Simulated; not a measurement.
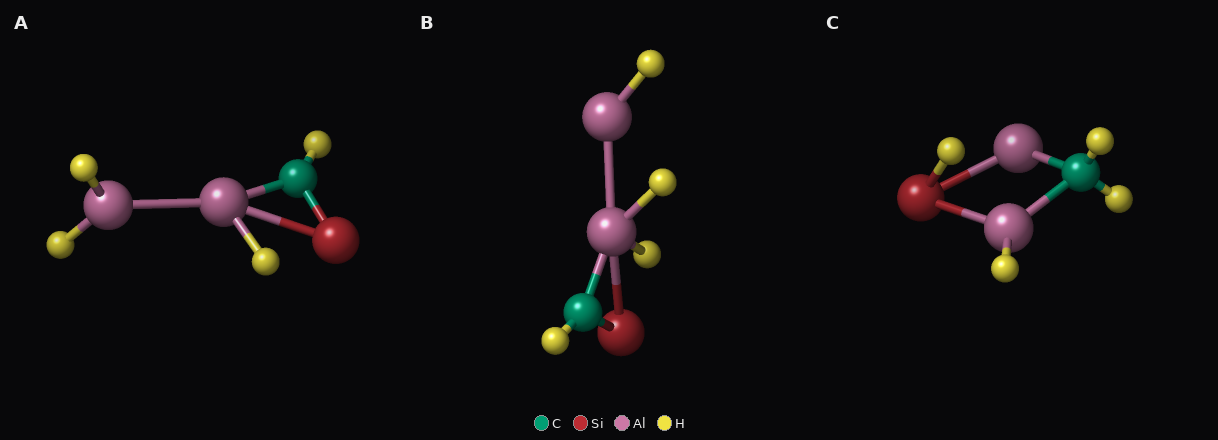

3 stationary structures of one formula. Geometries: PBE0-D4/def2-TZVP. Electronic energies: RHF-CCSD(T) (frozen core)/def2-TZVPP, without zero-point energy. No frequency run is at hand to confirm each as a minimum. Each is one conformer, not always the lowest.

**Which is lowest in energy, and by how much?**

C is lowest (C1); A lies 46.7 kJ/mol above it (Cs), B lies 132.9 kJ/mol above it (C1).

Time and hardware: 3 timed runs behind this (CCSD(T)/def2-TZVPP; inputs of 8 atoms) took 39 to 45 s of wall time each, on 2 threads of AMD EPYC 7R13. The hosts were shared, so the times are rough. The program was a development build.
